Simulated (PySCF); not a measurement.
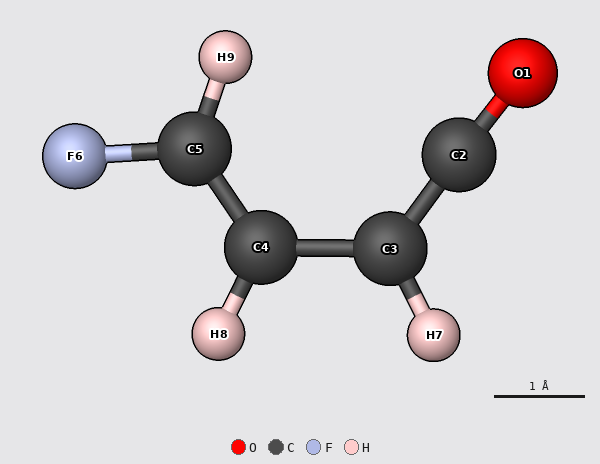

**Figure 1.** The input geometry (ball-and-stick view, seen on its broad side; atoms are numbered from 1 in the order of the input). Bond lengths as drawn: C–C 1.30 to 1.45 Å, C–F 1.35 Å, C–H 1.08 Å and C–O 1.16 Å.

NMR shielding calculation of C₄H₃FO

C₄H₃FO, computed with GIAO PBE0/pcSseg-1 NMR shielding, non-relativistic, gas phase (PySCF 2.14.0).

The geometry comes from this level: GFN2-xTB. Figures and captions count atoms from 1; the log counts them from 0 in places.

The program's output:
```
coarse grid: 8376 points
cycle   1  E = -328.6884554035  dE =  1.053e+00  |g| = 7.189e-01  |ddm| = 2.897e+00
cycle   2  E = -328.4472168745  dE =  2.412e-01  |g| = 1.375e+00  |ddm| = 1.362e+00
cycle   3  E = -328.7735189291  dE = -3.263e-01  |g| = 2.238e-01  |ddm| = 9.656e-01
cycle   4  E = -328.7835401356  dE = -1.002e-02  |g| = 6.975e-02  |ddm| = 1.973e-01
cycle   5  E = -328.7845437235  dE = -1.004e-03  |g| = 1.910e-02  |ddm| = 6.352e-02
cycle   6  E = -328.7846220319  dE = -7.831e-05  |g| = 6.875e-03  |ddm| = 2.051e-02
cycle   7  E = -328.7846314774  dE = -9.445e-06  |g| = 1.966e-03  |ddm| = 6.993e-03
final grid: 83760 points
cycle   8  E = -328.8384693712  dE = -3.325e-06  |g| = 1.282e-02  |ddm| = 2.233e-02
cycle   9  E = -328.8383538339  dE =  1.155e-04  |g| = 2.767e-02  |ddm| = 2.469e-02
cycle  10  E = -328.8385002701  dE = -1.464e-04  |g| = 1.680e-03  |ddm| = 1.768e-02
cycle  11  E = -328.8385009065  dE = -6.364e-07  |g| = 3.822e-04  |ddm| = 1.501e-03
cycle  12  E = -328.8385009377  dE = -3.114e-08  |g| = 1.309e-04  |ddm| = 3.599e-04
cycle  13  E = -328.8385009418  dE = -4.117e-09  |g| = 4.209e-05  |ddm| = 1.248e-04
cycle  14  E = -328.8385009421  dE = -3.362e-10  |g| = 1.109e-05  |ddm| = 3.688e-05
```

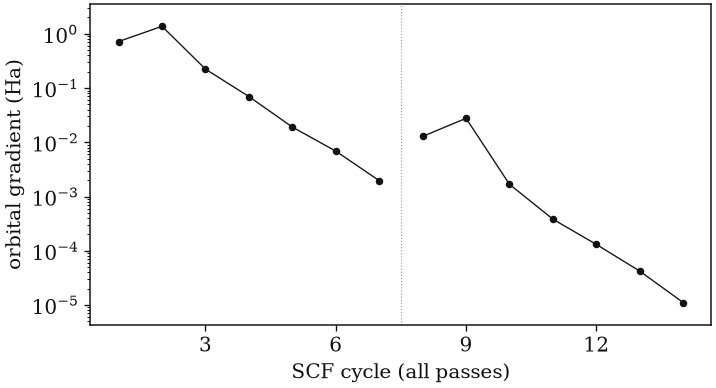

**Figure 2.** Convergence of the self-consistent field: orbital gradient against the SCF cycle. The dotted line marks the change from a coarse to the final integration grid. The first 7 cycles use a coarse grid, the final grid takes over at cycle 8, and the field converges after 14 cycles in all.

```
converged SCF energy = -328.8385009421

GIAO shielding tensors (ppm)
atom      isotropic    diamagn.    paramagn.     s11        s22        s33       span
  0 O      -88.504     401.248    -489.752   -233.041   -172.169    139.698    372.740
  1 C      -26.312     260.870    -287.183    -99.202    -47.649     67.913    167.114
  2 C      169.852     257.456     -87.605    134.462    171.958    203.135     68.673
  3 C       83.550     253.105    -169.555    -15.496    105.300    160.846    176.342
  4 C       25.358     251.146    -225.788    -76.552     75.380     77.245    153.797
  5 F      293.910     470.152    -176.242    226.174    265.487    390.068    163.895
  6 H       28.326      28.653      -0.327     24.119     27.938     32.921      8.803
  7 H       26.620      29.985      -3.365     24.096     27.664     28.100      4.004
  8 H       24.662      31.159      -6.497     21.878     22.827     29.283      7.405
```

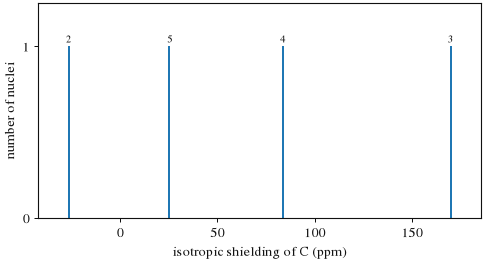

**Figure 3.** Isotropic shieldings of the carbon nuclei in this fixed geometry, labelled by atom number; shielding grows to the right, so chemical shift grows to the left. The least shielded is C2 (−26.3 ppm), the most shielded C3 (169.9 ppm).

This output came from the following input.

Input:
```
{"job": {"xc": "PBE0", "basis": "pcSseg-1", "kind": "nmr", "pop": false}, "charge": 0, "multiplicity": 1}
O     -1.990126     1.566414    -1.169737
C     -1.510519     0.640502    -0.661711
C     -1.005304    -0.415579    -0.090372
C      0.381763    -0.602577     0.282318
C      1.346151     0.290248     0.091406
F      2.610065     0.029690     0.470572
H     -1.688834    -1.223017     0.121711
H      0.626629    -1.544882     0.748160
H      1.243736     1.265194    -0.360249
```

The first line tells a small driver script what to run in PySCF; the rest is the geometry in Å.

Run as:
```bash
OMP_NUM_THREADS=1 python <driver script> task.json out
```

Key numbers:

```csv
quantity,value
outcome,converged
total energy,−328.838501 hartree
HOMO,−6.32 eV
LUMO,−1.41 eV
dipole moment,1.46 D
"isotropic shielding, O",−88.5 ppm
"isotropic shielding, C",−26.3 to 169.9 ppm
"isotropic shielding, F",293.9 ppm
"isotropic shielding, H",24.7 to 28.3 ppm
hardware,"1 CPU thread, shared host"
wall time,5.4 s
peak memory,0.57 GiB
```

Hardware used: one thread of AMD EPYC 7B13. The machine was shared with other jobs.
